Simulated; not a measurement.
# Run report: SiC, geometry relaxation

SiC (P6₃mc, 4 atoms in the cell), computed with DFT PBE, scalar-relativistic, plane waves, PAW, no spin polarisation.

The structure was made by a generator, so it may or may not be a known phase.

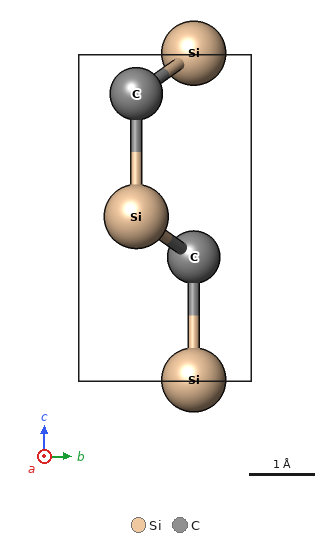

Fig. 1: The starting structure (ball-and-stick view of the cell of the calculation, along the a axis). Near neighbours in the crystal (not all of them lie inside the picture): Si has 4 C at 1.89 to 1.91 Å; C has 4 Si at 1.89 to 1.91 Å.

### Input file
```yaml
crystal:
  lattice:
    - [3.0918546585, 0.0, 0.0]
    - [-1.5459273292, 2.6776246791, 0.0]
    - [0.0, 0.0, 5.0743103156]
  atoms:
    - { symbol: Si, position: [0.6666666667, 0.3333333333, 0.5045786478] }
    - { symbol: Si, position: [0.3333333333, 0.6666666667, 0.0045786478] }
    - { symbol: C, position: [0.6666666667, 0.3333333333, 0.8804213422] }
    - { symbol: C, position: [0.3333333333, 0.6666666667, 0.3804213422] }
basis:
  ecutwfc: 420
kpoints:
  mp_grid: { grid: [12, 12, 6] }
hamiltonian:
  xc: pbe
scf:
  occupations: { method: fixed }
output:
  forces: true
  stress: true
  eigenvalues: true
  write_density: true
  write_potential: true
  elf: true
  volumetric_format: npy
relax:
  adjacent_minimum: "off"
  f_tol: 0.001
  max_steps: 60
  cell: { stress_tol: 0.01 }
```

Run as:
```bash
dft run input.yaml --threads 1 --pin off --max-ram 2560MiB --backend cpu --events-out ev --progress --plain --runs-dir out
```

### The program's output
```
Engine: dft, x86_64-unknown-linux-gnu
Pseudopotentials: kind: paw
Pseudopotential: Si, paw, valence charge 4, recommended cutoff 420 eV (normal), Si.paw
Pseudopotential: C, paw, valence charge 4, recommended cutoff 420 eV (normal), C.paw
Functional definition: PBE
  parameter kappa = 0.804
  parameter beta = 0.06672455060314922
  exchange = pbe_x(kappa = kappa, mu = beta*pi^2/3)
  correlation = pbe_c(beta = beta)
Crystal: 4 atoms, lattice volume = 42.009 Å³
Basis set: ecut = 420 eV, 809 PW (Γ), exchange–correlation on 48×48×72 points (8 copies of the dense FFT grid, shifted against one another)
Bands: 12, of which v1, the nominal top of the filled ones, is band 8 counted from 1 (7 counted from 0)
Symmetry: 12 space group operations
Space group: P63mc (ITA 186), of the structure as read, at distance tolerance 3.5e-5 Å
k-points: 76 of 864 (time reversal used)
Non-local potential: Si, projectors of the file, l = 0: 2, l = 1: 2, l = 2: 2
Non-local potential: C, projectors of the file, l = 0: 2, l = 1: 2, l = 2: 1
PAW form: soft (Blöchl's): semilocal exchange-correlation on the pseudo side does not see the compensation charge
PAW one-centre angular grid: Si, 110 points (default); XC on 64 Gauss nodes
PAW one-centre angular grid: C, 110 points (default); XC on 64 Gauss nodes
Initial density: superposition of atomic densities (neutral atoms: chi_scale 0, normalization atom), corrected by the library's trained network
Initial wavefunctions: pseudopotential atomic-orbital guess
Functional: x = pbe(κ = 0.804, μ = 0.2195149727645171), c = pbe(β = 0.06672455060314922)
SCF iter   1: F=—  HF=-1774.309270 eV  |F-HF|=—  |Δ(HF+E_count)|=         —  Δρ=2.65e-3  dr2=3.20e-3  ethr=1.77e-3  ⟨swp⟩=4.3  Hψ=5271  notcnv=0  defer=145
preconditioner: auto → none  [insulator: Δε(μ)=2.279 eV  Ē_g=11.799 eV  n_scr=2 (ndim 8)  ℏωp=22.9 eV  f_vac=0.000  ε∞_Penn≈4.8]
SCF iter   2: F=—  HF=-1774.309070 eV  |F-HF|=—  |Δ(HF+E_count)|=   2.00e-4  Δρ=9.49e-4  dr2=2.40e-4  ethr=2.00e-5  ⟨swp⟩=2.4  Hψ=2272  notcnv=0  defer=150
SCF iter   3: F=—  HF=-1774.309086 eV  |F-HF|=—  |Δ(HF+E_count)|=   1.56e-5  Δρ=4.00e-4  dr2=2.74e-5  ethr=1.50e-6  ⟨swp⟩=2.0  Hψ=1391  notcnv=0  defer=137
SCF iter   4: F=—  HF=-1774.309075 eV  |F-HF|=—  |Δ(HF+E_count)|=   1.07e-5  Δρ=6.58e-5  dr2=8.39e-7  ethr=1.71e-7  ⟨swp⟩=2.4  Hψ=1490  notcnv=0  defer=13
iter 5 did not close the SCF: its close was put off for the readings that it lacked (scf_convergence_deferred on its scf_iter line)
SCF iter   5: F=-1774.309076 eV  HF=-1774.309076 eV  |F-HF|=1.10e-8  |Δ(HF+E_count)|=   1.45e-6  Δρ=4.94e-6  dr2=3.89e-9  ethr=5.25e-9  ⟨swp⟩=2.0  Hψ=1480  notcnv=0  defer=49
SCF iter   6: F=-1774.309076 eV  HF=-1774.309076 eV  |F-HF|=2.04e-10  |Δ(HF+E_count)|=   1.22e-8  Δρ=8.39e-7  dr2=1.82e-10  ethr=2.43e-11  ⟨swp⟩=7.4  Hψ=6729  notcnv=0
SCF 1 converged in 6 iterations: F = -1774.309076 eV  dr2 = 1.82e-10
  greatest PAW one-centre occupation: 0.644 electrons in one spin orbital (limit 2), on the C atom at site 3 (counted from 0), in its partial waves of l = 0
relax step   1: F+E_penalty+E_count = -1774.30907641 eV  Δ(F+E_penalty+E_count) = +0.000e0 eV  max|allowed force component| = 8.206e-4 eV/Å  Δτ_max = 0.0000 Å  P = +0.012 GPa  Ω = 42.009 Å³  (6 SCF iters, dr2 threshold 1.00e-7 eV, accepted)
Crystal: 4 atoms, lattice volume = 42.011 Å³
Initial density: handed on by an earlier stage of this run
Initial wavefunctions: those handed on with the density
iter 1 solved again at ethr=1.34e-10 eV; its pass at ethr=3.10e-3 eV (dr2=2.14e-8 eV) is discarded
SCF iter   1: F=—  HF=-1774.309134 eV  |F-HF|=—  |Δ(HF+E_count)|=         —  Δρ=8.18e-6  dr2=2.31e-8  ethr=1.34e-10  ⟨swp⟩=2.9  Hψ=5453  notcnv=0
preconditioner: auto → none  [insulator: Δε(μ)=2.307 eV  Ē_g=11.809 eV  n_scr=2 (ndim 8)  ℏωp=22.9 eV  f_vac=0.000  ε∞_Penn≈4.8]
SCF iter   2: F=—  HF=-1774.309074 eV  |F-HF|=—  |Δ(HF+E_count)|=   5.98e-5  Δρ=2.77e-6  dr2=2.17e-9  ethr=1.34e-10  ⟨swp⟩=2.0  Hψ=1523  notcnv=0
SCF iter   3: F=-1774.309074 eV  HF=-1774.309074 eV  |F-HF|=3.64e-11  |Δ(HF+E_count)|=  3.64e-10  Δρ=1.12e-6  dr2=2.46e-10  ethr=5.14e-12  ⟨swp⟩=7.3  Hψ=5581  notcnv=0
SCF 2 converged in 3 iterations: F = -1774.309074 eV  dr2 = 2.46e-10
relax step   2: F+E_penalty+E_count = -1774.30907433 eV  Δ(F+E_penalty+E_count) = +2.075e-6 eV  max|allowed force component| = 7.384e-4 eV/Å  Δτ_max = 0.0000 Å  P = +0.005 GPa  Ω = 42.011 Å³  energy of the carried Pulay correction = -2.185e-6 eV  (3 SCF iters, dr2 threshold 8.22e-10 eV, accepted)
Initial wavefunctions: pseudopotential atomic-orbital guess (no wavefunctions were taken with the density)
iter 1 solved again at ethr=6.06e-8 eV; its pass at ethr=3.10e-3 eV (dr2=9.69e-6 eV) is discarded
SCF iter   1: F=—  HF=-1774.309142 eV  |F-HF|=—  |Δ(HF+E_count)|=         —  Δρ=3.45e-6  dr2=2.36e-9  ethr=6.06e-8  ⟨swp⟩=3.1  Hψ=7802  notcnv=0  defer=147
SCF iter   2: F=—  HF=-1774.309081 eV  |F-HF|=—  |Δ(HF+E_count)|=   6.07e-5  Δρ=2.69e-6  dr2=1.82e-9  ethr=1.47e-11  ⟨swp⟩=3.0  Hψ=2092  notcnv=0  defer=110
SCF iter   3: F=—  HF=-1774.309081 eV  |F-HF|=—  |Δ(HF+E_count)|=  2.11e-10  Δρ=1.79e-6  dr2=6.50e-10  ethr=1.14e-11  ⟨swp⟩=1.0  Hψ=912  notcnv=0  defer=110
SCF iter   4: F=—  HF=-1774.309081 eV  |F-HF|=—  |Δ(HF+E_count)|=  2.05e-11  Δρ=1.02e-6  dr2=2.19e-10  ethr=4.06e-12  ⟨swp⟩=1.0  Hψ=912  notcnv=0  defer=110
SCF iter   5: F=—  HF=-1774.309081 eV  |F-HF|=—  |Δ(HF+E_count)|=  7.50e-12  Δρ=2.78e-7  dr2=1.25e-11  ethr=1.37e-12  ⟨swp⟩=2.2  Hψ=1512  notcnv=0  defer=110
SCF iter   6: F=—  HF=-1774.309081 eV  |F-HF|=—  |Δ(HF+E_count)|=  1.82e-12  Δρ=1.48e-7  dr2=4.31e-12  ethr=1.00e-12  ⟨swp⟩=1.0  Hψ=912  notcnv=0  defer=110
SCF iter   7: F=-1774.309081 eV  HF=-1774.309081 eV  |F-HF|=6.82e-13  |Δ(HF+E_count)|=  1.14e-12  Δρ=8.34e-8  dr2=1.31e-12  ethr=1.00e-12  ⟨swp⟩=7.2  Hψ=5002  notcnv=0
SCF 3 converged in 7 iterations: F = -1774.309081 eV  dr2 = 1.31e-12
relax step   3: F+E_penalty+E_count = -1774.30908134 eV  Δ(F+E_penalty+E_count) = -7.008e-6 eV  max|allowed force component| = 7.319e-4 eV/Å  Δτ_max = 0.0000 Å  P = +0.006 GPa  Ω = 42.011 Å³  stress off target by 7.08e-3 GPa  SCF on the basis re-selected at this cell (its energy is not comparable with the rows above)  (7 SCF iters)
```

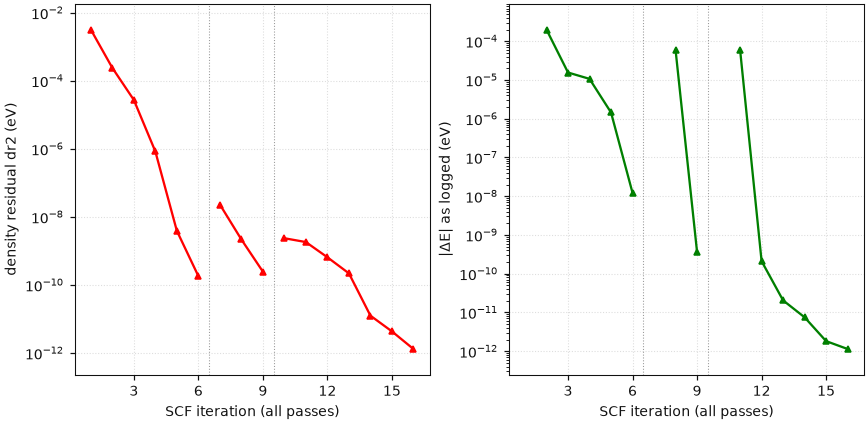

Fig. 2: Convergence of the self-consistent field: density residual dr2 and size of the energy change against the SCF iteration. The dotted lines part the SCF passes of the relaxation: geometry steps, rejected trials and re-solves on a re-selected basis. The passes take 6, 3 and 7 iterations.

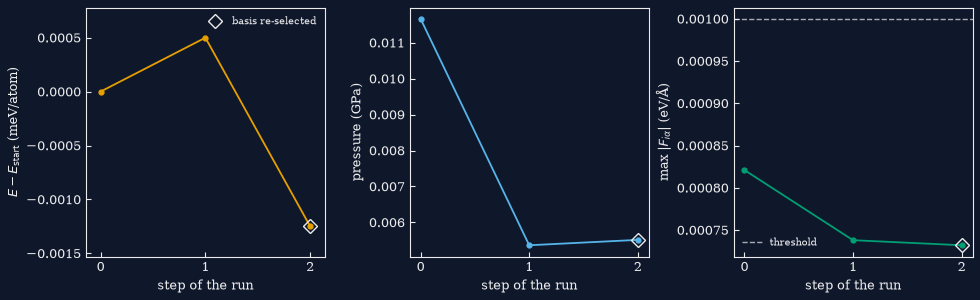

Fig. 3: Progress of the relaxation, step by step (the first geometry is step 0 here and step 1 in the log). No atom moves by more than 0.005 Å. The cell stays as it was. The space group stays P6_3mc (No. 186). Over 1 geometry step the energy rises by next to nothing (0.0 meV per atom). Largest force component: 0.00082 eV/Å at the start, 0.00073 eV/Å at the end. Pressure: 0.01 GPa at the start and 0.01 GPa at the end. A last SCF at the same geometry on a re-selected plane-wave basis shifts the energy by next to nothing (0.0 meV per atom). (Atoms are counted from 1 in the order of the input.)

```
basis re-selected at this cell: Δ(F+E_penalty+E_count) = -7.008e-6 eV, ΔP = +0.000 GPa vs the last step (what re-selecting the basis moved, of the pressure what is left beyond the Pulay correction that the steps carried, after the strain that the cell walked since its last selection, with what the two solves' SCF thresholds leave and, on support functions, any second-order correction that the steps lacked; it is no measure of the basis error at this ecutwfc). This SCF's stress stands 7.08e-3 GPa from its target on what of the cell is left free (relax.cell.stress_tol is 1.00e-2 GPa) and its largest allowed force component is 7.32e-4 eV/Å (relax.f_tol is 1.00e-3 eV/Å): within both
SCF converged after 7 iterations
Free energy (F): -1774.309081 eV
Harris-Foulkes:  -1774.309081 eV  (|F-HF|=6.82e-13)
Internal energy: -1774.309081 eV  (E = F + TS)
E sigma→0 (E₀):  -1774.309081 eV
Fermi energy:    9.435480 eV
--- Per-component energies (eV) ---
  E_band       = 55.080561
  E_kinetic    = 269.967596
  E_local      = -212.417654  (includes V_loc(G=0)·N_el)
  E_nonlocal   = 103.278626
  E_hartree    = 65.331445
  E_xc         = -210.544751
  E_vxc        = -218.141343  (∫ρ·V_xc dr)
  E_paw        = -1224.023768  (= ΣΔE_a)
  E_vpaw       = -18.269581  (= ΣTr[D̂ρ^β])
  E_aug_tail   = 0.000025  (compensation charges beyond the density's cutoff)
  E_ewald      = -565.900601
  E_smearing   = -0.000000  (= −TS)
  E_closure    = -0.000000  (closes the sum)
  Σ components = -1774.309081   (vs F -1774.309081, Δ=0.00e0)
--- Forces (eV/Å), atoms counted from 1 ---
  atom   1  Si     0.00000000     0.00000000     0.00073224
  atom   2  Si    -0.00000000    -0.00000000     0.00073224
  atom   3  C     -0.00000000     0.00000000    -0.00073152
  atom   4  C      0.00000000    -0.00000000    -0.00073152
  max |Σ_I F_I| component: 1.44e-6 eV/Å
--- Stress (GPa, compression-positive) ---
        0.007077       0.000000       0.000000
       -0.000000       0.007077       0.000000
        0.000000       0.000000       0.002387
  P = ⅓ Tr σ = 0.0055 GPa (0.055 kbar)
--- Band table (eV; the first three rows and the last of 76) ---
  k-point 0: bands = ["-6.0096", "-2.5003", "0.8275", "8.1273", "8.1273", "9.3270", "9.4355", "9.4355", "14.1048", "15.4653", "16.0137", "16.0137"]
  k-point 1: bands = ["-5.8755", "-3.0303", "1.5757", "8.2023", "8.2023", "8.5915", "9.3331", "9.3331", "14.2303", "16.0108", "16.0625", "16.0625"]
  k-point 2: bands = ["-5.4772", "-3.9717", "3.1574", "6.9425", "8.4156", "8.4156", "9.0659", "9.0659", "14.6012", "15.9423", "16.2700", "16.2700"]
  k-point 75: bands = ["-1.2898", "-1.2898", "1.7348", "1.7348", "3.8770", "3.8770", "7.7103", "7.7103", "14.4308", "14.4308", "15.4275", "15.4275"]
--- Relaxed structure (2 steps of the walk, 2 accepted, 1 SCFs on fresh bases) ---
  F+E_penalty+E_count = -1774.30908134 eV   max|allowed force component| = 7.319e-4 eV/Å   (the final SCF, on the basis selected at the relaxed cell)
  cell:  # Å, volume = 42.0105 Å³
    - [3.0919143845250225, -2.8868080452241716e-11, 7.137285169479969e-36]
    - [-1.5459571922375108, 2.677676403339631, 2.6124276861990128e-36]
    - [1.1713616505692589e-35, 0.0, 5.074261016144827]
  atoms:
    - { symbol: Si, position: [0.6666666666666667, 0.3333333333333333, 0.5045776385252021] }
    - { symbol: Si, position: [0.3333333333333333, 0.6666666666666666, 0.004577638525202203] }
    - { symbol: C, position: [0.6666666666666667, 0.3333333333333333, 0.8804223514747977] }
    - { symbol: C, position: [0.3333333333333333, 0.6666666666666666, 0.38042235147479775] }
```

### Trajectory as extended XYZ (Å, eV, eV/Å), 3 frames, from step=1 to step=3
```
4
Lattice="3.0919 0.0000 0.0000 -1.5459 2.6776 0.0000 0.0000 0.0000 5.0743" Properties=species:S:1:pos:R:3:forces:R:3 step=1 energy=-1774.30908 pressure_GPa=0.01
Si    1.5459    0.8925    2.5604    0.0000   0.0000   0.0008
Si    0.0000    1.7851    0.0232    0.0000   0.0000   0.0008
C     1.5459    0.8925    4.4675    0.0000   0.0000  -0.0008
C     0.0000    1.7851    1.9304    0.0000   0.0000  -0.0008
4
Lattice="3.0919 0.0000 0.0000 -1.5460 2.6777 0.0000 0.0000 0.0000 5.0743" Properties=species:S:1:pos:R:3:forces:R:3 step=2 energy=-1774.30907 pressure_GPa=0.01
Si    1.5460    0.8926    2.5604    0.0000   0.0000   0.0007
Si    0.0000    1.7851    0.0232    0.0000   0.0000   0.0007
C     1.5460    0.8926    4.4675    0.0000   0.0000  -0.0007
C     0.0000    1.7851    1.9304    0.0000   0.0000  -0.0007
4
Lattice="3.0919 0.0000 0.0000 -1.5460 2.6777 0.0000 0.0000 0.0000 5.0743" Properties=species:S:1:pos:R:3:forces:R:3 step=3 energy=-1774.30908 pressure_GPa=0.01
Si    1.5460    0.8926    2.5604    0.0000   0.0000   0.0007
Si    0.0000    1.7851    0.0232    0.0000   0.0000   0.0007
C     1.5460    0.8926    4.4675    0.0000   0.0000  -0.0007
C     0.0000    1.7851    1.9304    0.0000   0.0000  -0.0007
```

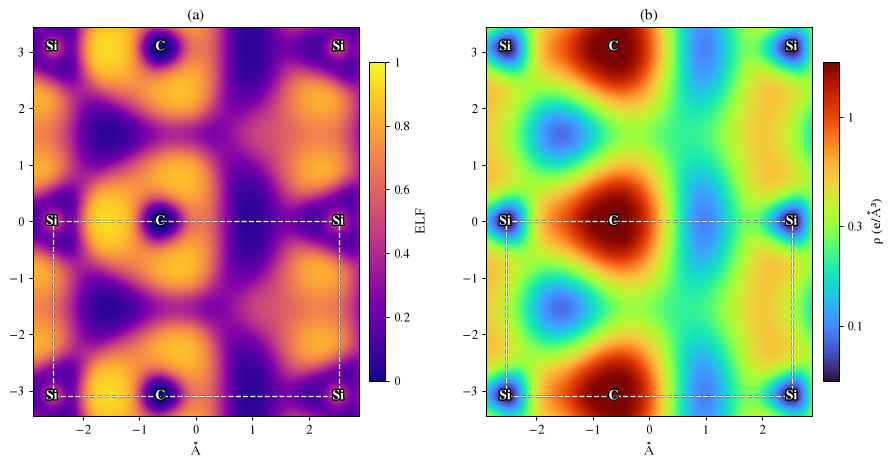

Fig. 4: (a) ELF; (b) valence pseudo-density on the (11̄0) plane of the conventional cell. Atoms in the plane: Si and C. Si–C (1.91 Å): the density is about 0.86 e/Å³ at the midpoint; the ELF peaks at about 0.95 between the atoms (a covalent bond). Away from the nuclei the density in this plane falls to 0.09 e/Å³ at its lowest. In a PAW calculation such maps are meaningful between the atoms, not at the nuclei.

### Summary

| quantity | value |
| --- | --- |
| outcome | converged |
| space group (tolerance 0.01 Å) | P6₃mc (186) |
| electrons treated | 16 |
| free energy | −1774.3091 eV |
| Fermi energy | 9.435 eV |
| gap on the k-point mesh | 2.31 eV |
| pressure | 0.01 GPa |
| final volume | 42.01 Å³ |
| largest force (length of the vector) at the end | 0.001 eV/Å |
| final cell | a = 3.092 Å, b = 3.092 Å, c = 5.074 Å, α = 90.00°, β = 90.00°, γ = 120.00° |
| hardware | 1 thread of AMD EPYC (Zen 3), 176 GiB of memory available, shared host |
| wall time | 19 s |
| peak memory | 0.39 GiB |
